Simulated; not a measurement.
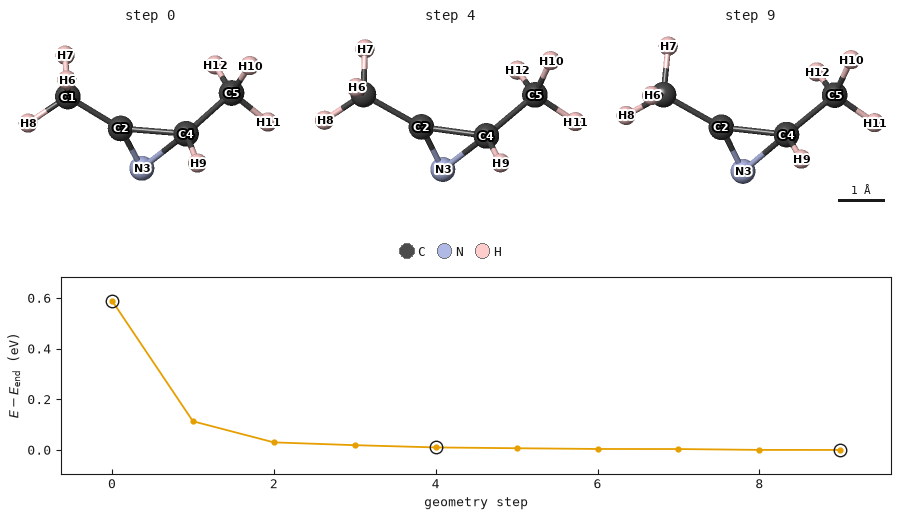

Frames of a relaxation of C4H7N (coarse preliminary run), marked on the history of the run. The picture is a ball-and-stick view, seen at a tilt.

The start comes from a force field.

All numbers below come from an electronic-structure code, RKS PBE-D4/def2-SVP.

Input file:
```yaml
crystal:
  periodic: [false, false, false]
  atoms:
    - {symbol: C, position_ang: [-1.880900, -0.165900, 0.163200]}
    - {symbol: C, position_ang: [-0.565600, -0.382800, 0.507700]}
    - {symbol: N, position_ang: [0.199400, -1.258200, 0.934100]}
    - {symbol: C, position_ang: [0.799400, 0.179500, 0.495400]}
    - {symbol: C, position_ang: [1.627200, 0.207200, -0.699200]}
    - {symbol: H, position_ang: [-2.148300, 0.959200, 0.263400]}
    - {symbol: H, position_ang: [-2.068200, -0.406300, -0.886000]}
    - {symbol: H, position_ang: [-2.559500, -0.684600, 0.784400]}
    - {symbol: H, position_ang: [1.071300, 0.790500, 1.370100]}
    - {symbol: H, position_ang: [1.751500, 1.249200, -0.995400]}
    - {symbol: H, position_ang: [2.602200, -0.180800, -0.402000]}
    - {symbol: H, position_ang: [1.248500, -0.362100, -1.501700]}
basis:
  gaussian: {orbitals: def2-SVP}
hamiltonian: {xc: pbe, dispersion: d4}
relax: {f_tol: 0.03, max_steps: 200}
```

Launched with:
```bash
dft run in.yaml --threads 4 --pin off --events-out ev --progress --plain --max-ram 10444MiB
```

Describe the path.

Answer. The largest move after the best rigid fit is that of H6, 0.48 Å. Largest moves by element: H 0.48 Å, N 0.17 Å, C 0.12 Å. Some distances before and after: C1–C2 1.377 → 1.477 Å, N3–C4 1.618 → 1.548 Å, C4–C5 1.454 → 1.512 Å, C5–H12 1.054 → 1.109 Å. Among the angles between lasting bonds that change: C1–C2–C4 145.2° → 150.6°, C5–C4–H9 120.1° → 115.0°, C4–C5–H11 106.2° → 111.0°. Among other motions, torsion angles change about C1–C2 by about 30°. After 9 geometry steps the energy has fallen by 0.590 eV. Largest force component: 3.4 eV/Å at the start, 0.016 eV/Å at the end. From step 0 to 4: H6 moves most (0.29 Å), energy −0.580 eV. From step 4 to 9: H atoms move most (0.20 Å), energy −0.010 eV.

```json
{"step": "0", "E − E(0), eV": "0.0000", "largest force component, eV/Å": "3.3832"}
{"step": "1", "E − E(0), eV": "-0.4765", "largest force component, eV/Å": "1.2922"}
{"step": "2", "E − E(0), eV": "-0.5598", "largest force component, eV/Å": "0.3755"}
{"step": "3", "E − E(0), eV": "-0.5709", "largest force component, eV/Å": "0.2272"}
{"step": "4", "E − E(0), eV": "-0.5798", "largest force component, eV/Å": "0.0776"}
{"step": "5", "E − E(0), eV": "-0.5830", "largest force component, eV/Å": "0.1224"}
{"step": "6", "E − E(0), eV": "-0.5859", "largest force component, eV/Å": "0.2018"}
{"step": "7", "E − E(0), eV": "-0.5862", "largest force component, eV/Å": "0.1691"}
{"step": "8", "E − E(0), eV": "-0.5896", "largest force component, eV/Å": "0.0479"}
{"step": "9", "E − E(0), eV": "-0.5897", "largest force component, eV/Å": "0.0155"}
```

Cost: the run behind this (12 atoms in its input) needed 8.5 s on 4 threads of Arm Neoverse V2. The host was shared, and the program was a development build.
